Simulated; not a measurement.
**Single-point calculation, with input and output: WO (part 1 of 2)**

System: WO (Pm-3m, 2 atoms in the cell).
Method: DFT PBE+U, scalar-relativistic, plane waves, PAW, Ueff = 6.2 eV on W d.

The structure was built on a prototype by a generator; it need not be a known phase. The run did not end well. It belongs to a series of runs on one base structure; here: exchange couplings about the order: large parallel starting moments. Figures and captions count atoms from 1; the log counts them from 0 in places.

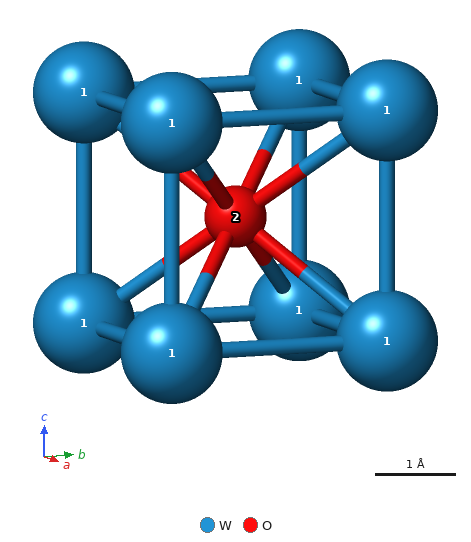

Fig. 1: The input geometry (ball-and-stick view of the cell of the calculation, seen slightly off an axis; atoms are numbered from 1 in the order of the input). An atom can appear more than once, as a periodic image. Near neighbours in the periodic cell (some may lie outside the picture): W has 8 O at 2.54 Å and 6 W at 2.93 Å; O has 8 W at 2.54 Å.

What the run reported:

| quantity | value |
| --- | --- |
| outcome | ended with an error |
| space group (tolerance 0.01 Å) | Pm-3m (221) |
| electrons treated | 20 |
| free energy | −10943.2372 eV |
| Fermi energy | 17.696 eV |
| net moment of the cell | 0.00 μB |
| integrated absolute moment | 0.74 μB |
| pressure | 1.24 GPa |
| largest force (length of the vector) | under 0.001 eV/Å |
| hardware | 1 thread of Intel Xeon (Granite Rapids), 32 GiB of memory available, shared host |
| wall time | 3.2 min |
| peak memory | 1.3 GiB |

What went wrong:

The run ended with an error: “eigenstates: the calculation of exchange couplings failed: output.eigenstates.exchange_couplings.magnetic names atoms without a moment: [0], counted from 0. Name the atoms whose moments the couplings are to be between. The table of eigenstates is unaffected” The electronic state found may not be the lowest one. Notes on the run: an analysis step after the SCF failed; the search outside the symmetry group is no proof of a minimum; some starting moments were not kept; the state was not tested for a lower one.

Input file:
```yaml
crystal:
  lattice:
    - [2.927898793, 0.0, 0.0]
    - [0.0, 2.927898793, 0.0]
    - [0.0, 0.0, 2.927898793]
  atoms:
    - { symbol: W, position: [0.0, 0.0, 0.0], spin: 2.5 }
    - { symbol: O, position: [0.5, 0.5, 0.5] }
basis:
  ecutwfc: 420
kpoints:
  mp_grid: { grid: [14, 14, 14] }
hamiltonian:
  xc: pbe
  hubbard: { sites: [{ species: W, l: d, u_eff: 6.2 }] }
scf:
  occupations: { method: fermi_dirac, width: 0.05 }
output:
  forces: true
  stress: true
  eigenvalues: true
  populations: true
  eigenstates:
    nscf_kmesh: { grid: [16, 16, 16] }
    top_band: c20
    exchange_couplings: { magnetic: [{ species: W }] }
magnetization:
  spin_polarized: true
```

Launch command:
```bash
dft run input.yaml --threads 1 --pin off --max-ram 2560MiB --backend cpu --events-out ev --progress --plain --runs-dir out
```

The program's output:
```
W: projections on atomic orbitals take those of the free atom [Kr 4d10 4f14] 5s2 5p6 5d4 6s2, of charge +0.00 (hamiltonian.pseudopotentials.projection_atoms); the dataset's partial waves leave at most 6.5e-5 of an orbital's norm unspanned inside its sphere
O: projections on atomic orbitals take those of the free atom [He] 2s2 2p4, of charge +0.00 (hamiltonian.pseudopotentials.projection_atoms); the dataset's partial waves leave at most 1.9e-8 of an orbital's norm unspanned inside its sphere
Engine: dft, x86_64-unknown-linux-gnu
Pseudopotentials: kind: paw
Pseudopotential: W, paw, valence charge 14, recommended cutoff 420 eV (normal), W.paw
Pseudopotential: O, paw, valence charge 6, recommended cutoff 420 eV (normal), O.paw
Functional definition: PBE
  parameter kappa = 0.804
  parameter beta = 0.06672455060314922
  exchange = pbe_x(kappa = kappa, mu = beta*pi^2/3)
  correlation = pbe_c(beta = beta)
Crystal: 2 atoms, lattice volume = 25.100 Å³
Basis set: ecut = 420 eV, 461 PW (Γ), exchange–correlation on 40×40×40 points (8 copies of the dense FFT grid, shifted against one another)
Bands: 16, of which v1, the nominal top of the filled ones, is band 10 counted from 1 (9 counted from 0)
Symmetry: 48 space group operations
Space group: Pm-3m (ITA 221), of the structure as read, at distance tolerance 2.9e-5 Å
Magnetic group: BNS 221.92 (UNI 1594), of the structure as read, at distance tolerance 2.9e-5 Å
k-points: 120 of 2744
Non-local potential: W, projectors of the file, l = 0: 3, l = 1: 2, l = 2: 2, l = 3: 1
Non-local potential: O, projectors of the file, l = 0: 2, l = 1: 2, l = 2: 1
PAW form: soft (Blöchl's): semilocal exchange-correlation on the pseudo side does not see the compensation charge
PAW one-centre angular grid: W, 590 points (default); XC on 64 Gauss nodes
PAW one-centre angular grid: O, 110 points (default); XC on 64 Gauss nodes
Initial density: superposition of atomic densities (chi_scale 0.1, normalization cell, long waves kept (reshape's long-wave potential 0.00 eV rms))
Starting moments: Σ|m| = 2.5 μB on 1 of 2 sites
Initial wavefunctions: pseudopotential atomic-orbital guess
Functional: x = pbe(κ = 0.804, μ = 0.2195149727645171), c = pbe(β = 0.06672455060314922)
iter 1 solved again at ethr=3.00e-3 eV; its pass at ethr=3.10e-3 eV (dr2=5.99e-1 eV) is discarded
SCF iter   1: F=—  HF=-10941.633972 eV  |F-HF|=—  |Δ(HF+E_count)|=         —  Δρ=5.93e-2 (↑4.99e-2 ↓5.93e-2)  dr2=6.01e-1  dr2_m=5.17e-1  M=2.637 μB ∫|m|=2.856 μB  β_m=0.30  ethr=3.00e-3  ⟨swp⟩=1.0  Hψ=22896  notcnv=0
preconditioner: auto → none  [metal: Δε(μ)=0.009 eV  Ē_g=12.230 eV  σ=0.050 eV  W_gap=0.05  n_scr=6 (ndim 8)  ℏωp=25.7 eV  f_vac=0.000  D(μ)=1.70/eV (n_scr^D=18)  sad-step TF]
SCF iter   2: F=—  HF=-10941.911736 eV  |F-HF|=—  |Δ(HF+E_count)|=   2.78e-1  Δρ=4.21e-2 (↑3.21e-2 ↓4.21e-2)  dr2=1.21e-1  dr2_m=2.78e-1  M=2.628 μB ∫|m|=2.859 μB  β_m=0.30  ethr=3.00e-3  ⟨swp⟩=2.0  Hψ=5104  notcnv=0
SCF iter   3: F=—  HF=-10942.099066 eV  |F-HF|=—  |Δ(HF+E_count)|=   1.87e-1  Δρ=2.94e-2 (↑2.42e-2 ↓2.94e-2)  dr2=2.28e-2  dr2_m=1.55e-1  M=2.602 μB ∫|m|=2.849 μB  β_m=0.30  ethr=6.06e-4  ⟨swp⟩=2.2  Hψ=6175  notcnv=0  defer=40
SCF iter   4: F=—  HF=-10942.213965 eV  |F-HF|=—  |Δ(HF+E_count)|=   1.15e-1  Δρ=2.05e-2 (↑2.05e-2 ↓1.94e-2)  dr2=2.77e-3  dr2_m=9.01e-2  M=2.548 μB ∫|m|=2.822 μB  β_m=0.30  ethr=1.14e-4  ⟨swp⟩=2.6  Hψ=7392  notcnv=0  defer=47
SCF iter   5: F=—  HF=-10942.283015 eV  |F-HF|=—  |Δ(HF+E_count)|=   6.90e-2  Δρ=1.55e-2 (↑1.55e-2 ↓1.51e-2)  dr2=5.11e-4  dr2_m=5.35e-2  M=2.472 μB ∫|m|=2.777 μB  β_m=0.30  ethr=1.39e-5  ⟨swp⟩=2.0  Hψ=7343  notcnv=0  defer=111
SCF iter   6: F=—  HF=-10942.332939 eV  |F-HF|=—  |Δ(HF+E_count)|=   4.99e-2  Δρ=1.24e-2 (↑1.24e-2 ↓1.24e-2)  dr2=6.34e-4  dr2_m=3.50e-2  M=2.386 μB ∫|m|=2.716 μB  β_m=0.30  ethr=2.56e-6  ⟨swp⟩=2.1  Hψ=6964  notcnv=0  defer=115
SCF iter   7: F=—  HF=-10942.374082 eV  |F-HF|=—  |Δ(HF+E_count)|=   4.11e-2  Δρ=1.11e-2 (↑1.11e-2 ↓1.04e-2)  dr2=5.72e-3  dr2_m=2.29e-2  M=2.324 μB ∫|m|=2.667 μB  β_m=0.30  ethr=2.56e-6  ⟨swp⟩=2.3  Hψ=6443  notcnv=0  defer=115
SCF iter   8: F=—  HF=-10942.406031 eV  |F-HF|=—  |Δ(HF+E_count)|=   3.19e-2  Δρ=9.69e-3 (↑9.69e-3 ↓8.78e-3)  dr2=6.60e-3  dr2_m=1.51e-2  M=2.278 μB ∫|m|=2.626 μB  β_m=0.30  ethr=2.56e-6  ⟨swp⟩=2.4  Hψ=6356  notcnv=0  defer=115
SCF iter   9: F=—  HF=-10942.431470 eV  |F-HF|=—  |Δ(HF+E_count)|=   2.54e-2  Δρ=9.27e-3 (↑9.27e-3 ↓7.75e-3)  dr2=9.54e-3  dr2_m=1.03e-2  M=2.238 μB ∫|m|=2.585 μB  β_m=0.30  ethr=2.56e-6  ⟨swp⟩=1.9  Hψ=4816  notcnv=0  defer=115
SCF iter  10: F=—  HF=-10942.452562 eV  |F-HF|=—  |Δ(HF+E_count)|=   2.11e-2  Δρ=9.63e-3 (↑9.63e-3 ↓7.60e-3)  dr2=1.31e-2  dr2_m=8.52e-3  M=2.186 μB ∫|m|=2.528 μB  β_m=0.30  ethr=2.56e-6  ⟨swp⟩=1.3  Hψ=4289  notcnv=0  defer=129
SCF iter  11: F=—  HF=-10942.472763 eV  |F-HF|=—  |Δ(HF+E_count)|=   2.02e-2  Δρ=1.04e-2 (↑1.04e-2 ↓7.91e-3)  dr2=1.73e-2  dr2_m=8.16e-3  M=2.126 μB ∫|m|=2.464 μB  β_m=0.30  ethr=2.56e-6  ⟨swp⟩=1.2  Hψ=4388  notcnv=0  defer=129
SCF iter  12: F=—  HF=-10942.495763 eV  |F-HF|=—  |Δ(HF+E_count)|=   2.30e-2  Δρ=1.33e-2 (↑1.33e-2 ↓1.00e-2)  dr2=3.43e-2  dr2_m=9.53e-3  M=2.047 μB ∫|m|=2.381 μB  β_m=0.30  ethr=2.56e-6  ⟨swp⟩=2.2  Hψ=5366  notcnv=0  defer=129
SCF iter  13: F=—  HF=-10942.518730 eV  |F-HF|=—  |Δ(HF+E_count)|=   2.30e-2  Δρ=1.26e-2 (↑1.26e-2 ↓9.57e-3)  dr2=2.81e-2  dr2_m=1.08e-2  M=1.970 μB ∫|m|=2.299 μB  β_m=0.30  ethr=2.56e-6  ⟨swp⟩=2.3  Hψ=6185  notcnv=0  defer=130
SCF iter  14: F=—  HF=-10942.541984 eV  |F-HF|=—  |Δ(HF+E_count)|=   2.33e-2  Δρ=8.77e-3 (↑8.77e-3 ↓6.57e-3)  dr2=8.72e-3  dr2_m=8.79e-3  M=1.920 μB ∫|m|=2.238 μB  β_m=0.30  ethr=2.56e-6  ⟨swp⟩=2.0  Hψ=7358  notcnv=0  defer=131
SCF iter  15: F=—  HF=-10942.565991 eV  |F-HF|=—  |Δ(HF+E_count)|=   2.40e-2  Δρ=1.02e-2 (↑1.02e-2 ↓6.94e-3)  dr2=1.74e-2  dr2_m=7.58e-3  M=1.881 μB ∫|m|=2.185 μB  β_m=0.30  ethr=2.56e-6  ⟨swp⟩=1.8  Hψ=5044  notcnv=0  defer=142
SCF iter  16: F=—  HF=-10942.585966 eV  |F-HF|=—  |Δ(HF+E_count)|=   2.00e-2  Δρ=1.07e-2 (↑1.07e-2 ↓6.66e-3)  dr2=2.28e-2  dr2_m=7.04e-3  M=1.840 μB ∫|m|=2.132 μB  β_m=0.30  ethr=2.56e-6  ⟨swp⟩=1.6  Hψ=5098  notcnv=0  defer=148
SCF iter  17: F=—  HF=-10942.602207 eV  |F-HF|=—  |Δ(HF+E_count)|=   1.62e-2  Δρ=9.80e-3 (↑9.80e-3 ↓5.65e-3)  dr2=2.00e-2  dr2_m=5.82e-3  M=1.811 μB ∫|m|=2.090 μB  β_m=0.30  ethr=2.56e-6  ⟨swp⟩=2.1  Hψ=5800  notcnv=0  defer=149
SCF iter  18: F=—  HF=-10942.615796 eV  |F-HF|=—  |Δ(HF+E_count)|=   1.36e-2  Δρ=9.44e-3 (↑9.44e-3 ↓5.21e-3)  dr2=1.88e-2  dr2_m=4.96e-3  M=1.783 μB ∫|m|=2.050 μB  β_m=0.30  ethr=2.56e-6  ⟨swp⟩=2.2  Hψ=5432  notcnv=0  defer=152
Mixer restart at iter 18: flushing history
spin-set hold released at iteration 18 (site moments' squared step at or under half its running peak, from the soft ceiling on): the magnetisation degrees of freedom join the quasi-Newton model from the next iteration; the mixer history was flushed
SCF iter  19: F=—  HF=-10942.625634 eV  |F-HF|=—  |Δ(HF+E_count)|=   9.84e-3  Δρ=6.60e-3 (↑6.60e-3 ↓5.46e-3)  dr2=6.59e-3  dr2_m=3.75e-3  M=1.749 μB ∫|m|=2.018 μB  β_m=0.54  ethr=2.56e-6  ⟨swp⟩=2.3  Hψ=7726  notcnv=0  defer=158
SCF iter  20: F=—  HF=-10942.646122 eV  |F-HF|=—  |Δ(HF+E_count)|=   2.05e-2  Δρ=7.52e-3 (↑7.52e-3 ↓4.36e-3)  dr2=8.72e-3  dr2_m=4.73e-3  M=1.681 μB ∫|m|=1.925 μB  β_m=0.17  ethr=2.56e-6  ⟨swp⟩=2.2  Hψ=6692  notcnv=0  defer=159
SCF iter  21: F=—  HF=-10942.677792 eV  |F-HF|=—  |Δ(HF+E_count)|=   3.17e-2  Δρ=5.55e-3 (↑5.55e-3 ↓4.57e-3)  dr2=2.27e-3  dr2_m=4.20e-3  M=1.583 μB ∫|m|=1.792 μB  β_m=0.13  ethr=2.56e-6  ⟨swp⟩=2.3  Hψ=7626  notcnv=0  defer=159
SCF iter  22: F=—  HF=-10942.714873 eV  |F-HF|=—  |Δ(HF+E_count)|=   3.71e-2  Δρ=4.61e-3 (↑4.61e-3 ↓3.83e-3)  dr2=8.99e-4  dr2_m=3.43e-3  M=1.469 μB ∫|m|=1.631 μB  β_m=0.43  ethr=2.56e-6  ⟨swp⟩=2.0  Hψ=7865  notcnv=0  defer=164
SCF iter  23: F=—  HF=-10942.816170 eV  |F-HF|=—  |Δ(HF+E_count)|=   1.01e-1  Δρ=6.79e-3 (↑5.84e-3 ↓6.79e-3)  dr2=5.67e-3  dr2_m=6.06e-3  M=0.995 μB ∫|m|=1.060 μB  β_m=0.21  ethr=2.56e-6  ⟨swp⟩=2.9  Hψ=8701  notcnv=0  defer=195
SCF iter  24: F=—  HF=-10943.009959 eV  |F-HF|=—  |Δ(HF+E_count)|=   1.94e-1  Δρ=1.45e-2 (↑1.02e-2 ↓1.45e-2)  dr2=1.08e-2  dr2_m=3.20e-2  M=0.305 μB ∫|m|=0.359 μB  β_m=0.23  ethr=2.56e-6  ⟨swp⟩=2.9  Hψ=9672  notcnv=0  defer=243  recentre
SCF iter  25: F=—  HF=-10943.038316 eV  |F-HF|=—  |Δ(HF+E_count)|=   2.84e-2  Δρ=1.49e-2 (↑1.16e-2 ↓1.49e-2)  dr2=2.15e-2  dr2_m=3.63e-2  M=0.242 μB ∫|m|=0.260 μB  β_m=0.30  ethr=2.56e-6  ⟨swp⟩=2.3  Hψ=8183  notcnv=0  defer=235
SCF iter  26: F=—  HF=-10942.814157 eV  |F-HF|=—  |Δ(HF+E_count)|=   2.24e-1  Δρ=7.24e-3 (↑5.66e-3 ↓7.24e-3)  dr2=2.82e-3  dr2_m=8.21e-3  M=1.036 μB ∫|m|=1.078 μB  β_m=0.46  ethr=2.56e-6  ⟨swp⟩=3.6  Hψ=9648  notcnv=0  defer=246
SCF iter  27: F=—  HF=-10942.755856 eV  |F-HF|=—  |Δ(HF+E_count)|=   5.83e-2  Δρ=5.99e-3 (↑4.83e-3 ↓5.99e-3)  dr2=2.14e-3  dr2_m=5.47e-3  M=1.326 μB ∫|m|=1.409 μB  β_m=0.73  ethr=2.56e-6  ⟨swp⟩=2.1  Hψ=9014  notcnv=0  defer=255
SCF iter  28: F=—  HF=-10942.689821 eV  |F-HF|=—  |Δ(HF+E_count)|=   6.60e-2  Δρ=5.61e-3 (↑5.26e-3 ↓5.61e-3)  dr2=2.20e-3  dr2_m=5.12e-3  M=1.587 μB ∫|m|=1.734 μB  β_m=0.39  ethr=2.56e-6  ⟨swp⟩=2.6  Hψ=7834  notcnv=0  defer=249
SCF iter  29: F=—  HF=-10942.762324 eV  |F-HF|=—  |Δ(HF+E_count)|=   7.25e-2  Δρ=5.55e-3 (↑4.87e-3 ↓5.55e-3)  dr2=2.29e-3  dr2_m=4.63e-3  M=1.293 μB ∫|m|=1.380 μB  β_m=0.93  ethr=2.56e-6  ⟨swp⟩=2.2  Hψ=8825  notcnv=0  defer=231
SCF iter  30: F=—  HF=-10942.878440 eV  |F-HF|=—  |Δ(HF+E_count)|=   1.16e-1  Δρ=1.24e-2 (↑1.01e-2 ↓1.24e-2)  dr2=6.58e-3  dr2_m=2.59e-2  M=0.663 μB ∫|m|=0.734 μB  β_m=0.97  ethr=2.56e-6  ⟨swp⟩=2.9  Hψ=8410  notcnv=0  defer=226  recentre
SCF iter  31: F=—  HF=-10942.651130 eV  |F-HF|=—  |Δ(HF+E_count)|=   2.27e-1  Δρ=6.85e-3 (↑6.68e-3 ↓6.85e-3)  dr2=7.28e-3  dr2_m=7.72e-3  M=1.711 μB ∫|m|=1.899 μB  β_m=0.98  ethr=2.56e-6  ⟨swp⟩=3.4  Hψ=11014  notcnv=0  defer=244
SCF iter  32: F=—  HF=-10942.691006 eV  |F-HF|=—  |Δ(HF+E_count)|=   3.99e-2  Δρ=5.99e-3 (↑5.99e-3 ↓5.73e-3)  dr2=2.54e-3  dr2_m=6.33e-3  M=1.585 μB ∫|m|=1.726 μB  β_m=0.99  ethr=2.56e-6  ⟨swp⟩=2.0  Hψ=8438  notcnv=0  defer=231
SCF iter  33: F=—  HF=-10942.716704 eV  |F-HF|=—  |Δ(HF+E_count)|=   2.57e-2  Δρ=5.48e-3 (↑5.36e-3 ↓5.48e-3)  dr2=2.81e-3  dr2_m=5.22e-3  M=1.500 μB ∫|m|=1.609 μB  β_m=0.16  ethr=2.56e-6  ⟨swp⟩=2.2  Hψ=6259  notcnv=0  defer=204
SCF iter  34: F=—  HF=-10942.729624 eV  |F-HF|=—  |Δ(HF+E_count)|=   1.29e-2  Δρ=6.36e-3 (↑5.14e-3 ↓6.36e-3)  dr2=1.77e-3  dr2_m=6.88e-3  M=1.474 μB ∫|m|=1.545 μB  β_m=0.08  ethr=2.56e-6  ⟨swp⟩=2.1  Hψ=7688  notcnv=0  defer=212
SCF iter  35: F=—  HF=-10942.763935 eV  |F-HF|=—  |Δ(HF+E_count)|=   3.43e-2  Δρ=7.69e-3 (↑5.64e-3 ↓7.69e-3)  dr2=2.79e-3  dr2_m=9.39e-3  M=1.300 μB ∫|m|=1.359 μB  β_m=0.45  ethr=2.56e-6  ⟨swp⟩=2.2  Hψ=7662  notcnv=0  defer=216
SCF iter  36: F=—  HF=-10942.969341 eV  |F-HF|=—  |Δ(HF+E_count)|=   2.05e-1  Δρ=1.68e-2 (↑1.22e-2 ↓1.68e-2)  dr2=1.33e-2  dr2_m=4.37e-2  M=0.383 μB ∫|m|=0.440 μB  β_m=0.11  ethr=2.56e-6  ⟨swp⟩=3.4  Hψ=9902  notcnv=0  defer=225  recentre
SCF iter  37: F=—  HF=-10943.007336 eV  |F-HF|=—  |Δ(HF+E_count)|=   3.80e-2  Δρ=1.50e-2 (↑1.12e-2 ↓1.50e-2)  dr2=2.34e-2  dr2_m=3.45e-2  M=0.312 μB ∫|m|=0.385 μB  β_m=0.35  ethr=2.56e-6  ⟨swp⟩=2.1  Hψ=8666  notcnv=0  defer=224
SCF iter  38: F=—  HF=-10943.032898 eV  |F-HF|=—  |Δ(HF+E_count)|=   2.56e-2  Δρ=1.66e-2 (↑1.17e-2 ↓1.66e-2)  dr2=2.41e-2  dr2_m=4.10e-2  M=0.263 μB ∫|m|=0.285 μB  β_m=0.18  ethr=2.56e-6  ⟨swp⟩=2.2  Hψ=7510  notcnv=0  defer=211
SCF iter  39: F=—  HF=-10942.903950 eV  |F-HF|=—  |Δ(HF+E_count)|=   1.29e-1  Δρ=1.80e-2 (↑1.23e-2 ↓1.80e-2)  dr2=2.25e-2  dr2_m=4.47e-2  M=0.556 μB ∫|m|=0.616 μB  β_m=0.33  ethr=2.56e-6  ⟨swp⟩=3.0  Hψ=8136  notcnv=0  defer=218
SCF iter  40: F=—  HF=-10942.710228 eV  |F-HF|=—  |Δ(HF+E_count)|=   1.94e-1  Δρ=5.44e-3 (↑5.44e-3 ↓5.38e-3)  dr2=2.39e-3  dr2_m=5.28e-3  M=1.518 μB ∫|m|=1.638 μB  β_m=0.36  ethr=2.56e-6  ⟨swp⟩=3.4  Hψ=10863  notcnv=0  defer=240
SCF iter  41: F=—  HF=-10942.710821 eV  |F-HF|=—  |Δ(HF+E_count)|=   5.94e-4  Δρ=5.62e-3 (↑5.62e-3 ↓5.56e-3)  dr2=3.28e-3  dr2_m=5.41e-3  M=1.515 μB ∫|m|=1.631 μB  β_m=0.68  ethr=2.56e-6  ⟨swp⟩=1.2  Hψ=4867  notcnv=0  defer=225
SCF iter  42: F=—  HF=-10942.734262 eV  |F-HF|=—  |Δ(HF+E_count)|=   2.34e-2  Δρ=5.15e-3 (↑5.15e-3 ↓4.23e-3)  dr2=3.26e-3  dr2_m=3.51e-3  M=1.408 μB ∫|m|=1.517 μB  β_m=0.50  ethr=2.56e-6  ⟨swp⟩=2.0  Hψ=5924  notcnv=0  defer=225
SCF iter  43: F=—  HF=-10942.783900 eV  |F-HF|=—  |Δ(HF+E_count)|=   4.96e-2  Δρ=4.76e-3 (↑4.76e-3 ↓4.76e-3)  dr2=4.43e-3  dr2_m=3.38e-3  M=1.183 μB ∫|m|=1.256 μB  β_m=0.22  ethr=2.56e-6  ⟨swp⟩=2.1  Hψ=8054  notcnv=0  defer=251
SCF iter  44: F=—  HF=-10942.818147 eV  |F-HF|=—  |Δ(HF+E_count)|=   3.42e-2  Δρ=5.25e-3 (↑4.97e-3 ↓5.25e-3)  dr2=2.12e-3  dr2_m=4.65e-3  M=0.960 μB ∫|m|=1.021 μB  β_m=0.66  ethr=2.56e-6  ⟨swp⟩=2.3  Hψ=8212  notcnv=0  defer=240
SCF iter  45: F=—  HF=-10942.789874 eV  |F-HF|=—  |Δ(HF+E_count)|=   2.83e-2  Δρ=4.48e-3 (↑4.48e-3 ↓3.85e-3)  dr2=3.54e-3  dr2_m=2.54e-3  M=1.152 μB ∫|m|=1.227 μB  β_m=0.70  ethr=2.56e-6  ⟨swp⟩=2.1  Hψ=8364  notcnv=0  defer=231
SCF iter  46: F=—  HF=-10942.870498 eV  |F-HF|=—  |Δ(HF+E_count)|=   8.06e-2  Δρ=9.60e-3 (↑8.59e-3 ↓9.60e-3)  dr2=4.82e-3  dr2_m=1.56e-2  M=0.675 μB ∫|m|=0.764 μB  β_m=0.09  ethr=2.56e-6  ⟨swp⟩=2.6  Hψ=8169  notcnv=0  defer=231  recentre
```
